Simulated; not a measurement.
Ligand exchange: Ta(CH3)(OH)2O + C2H7AlO → Ta(OH)3O + C3H9Al

Species: Ta(CH3)(OH)2O, singlet; C2H7AlO `C[CH2][AlH][OH]`, singlet; Ta(OH)3O, singlet; C3H9Al `C[CH2][AlH][CH3]`, singlet. The partners trade CH3 for OH: Ta–CH3 and Al–OH bonds give way to Ta–OH and Al–CH3.

Shapes, held fixed at every level: PBE0-D4/def2-TZVP. Flexible molecules stand in one conformer, not always the lowest. Programs: an electronic-structure code. The zero-point and thermal change to 298 K, harmonic and unscaled (PBE0-D4/def2-TZVP), is -3.9 kJ/mol.

```csv
level,kind,ΔH(298 K) (kJ/mol),less CCSD(T)/def2-TZVPP,core time (sum over the molecules)
SPW92/def2-TZVPP,LDA,+32.7,-8.6,17 s
r2SCAN-D4/def2-TZVPP,meta-GGA,+33.8,-7.5,59 s
BHLYP-D4/def2-TZVPP,global hybrid,+36.0,-5.3,35 s
PBE0-D4/def2-TZVPP,global hybrid,+32.7,-8.6,35 s
B2PLYP/def2-TZVPP,double hybrid,+37.0,-4.3,66 s
MP2/def2-SVP,perturbation theory,+34.6,-6.7,–
CCSD(T)/def2-SVP,coupled cluster or CI,+35.9,-5.4,1.8 min
CCSD(T)/def2-TZVPP,coupled cluster or CI,+41.3,0.0,41 min
```

The highest level, CCSD(T)/def2-TZVPP, gives ΔH(298 K) = +41.3 kJ/mol; the levels span +32.7 to +41.3. The column of differences is taken from that level and isn't an error. No measured value is set beside it here. For atoms past krypton def2 sets carry core potentials with scalar relativity. Outer-core shells of Ta are correlated in most correlated rows, in sets that cover them unevenly. CCSD(T)/def2-TZVPP lies outside the range of all other levels here, so it shouldn't be taken on trust. Core time is wall time times threads, on shared x86 and Arm servers, and rough.

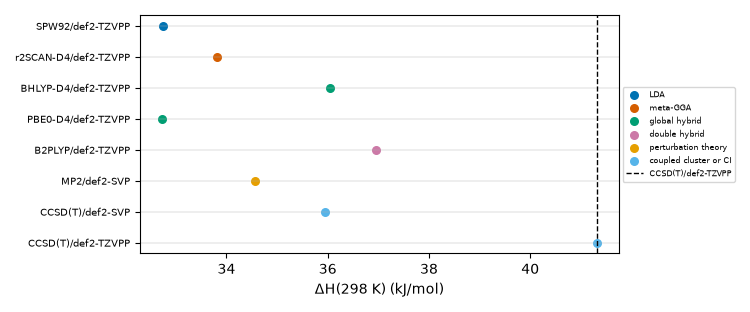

The values of the table, level by level.

Timing: 32 timed runs behind this (inputs of 8 to 13 atoms) took 0.95 s to 6.1 min of wall time each (median 3.4 s), on 2 to 4 threads of various Arm Neoverse and Intel Xeon processors (where recorded). For example: BHLYP-D4/def2-TZVPP single point (4 runs), 1.9 to 3.3 s each; PBE0-D4/def2-TZVP vibrational analysis (4 runs), 76 s to 2.4 min each. Each time covers all that its run computed. Some hosts were shared with other jobs. The program was a development build.
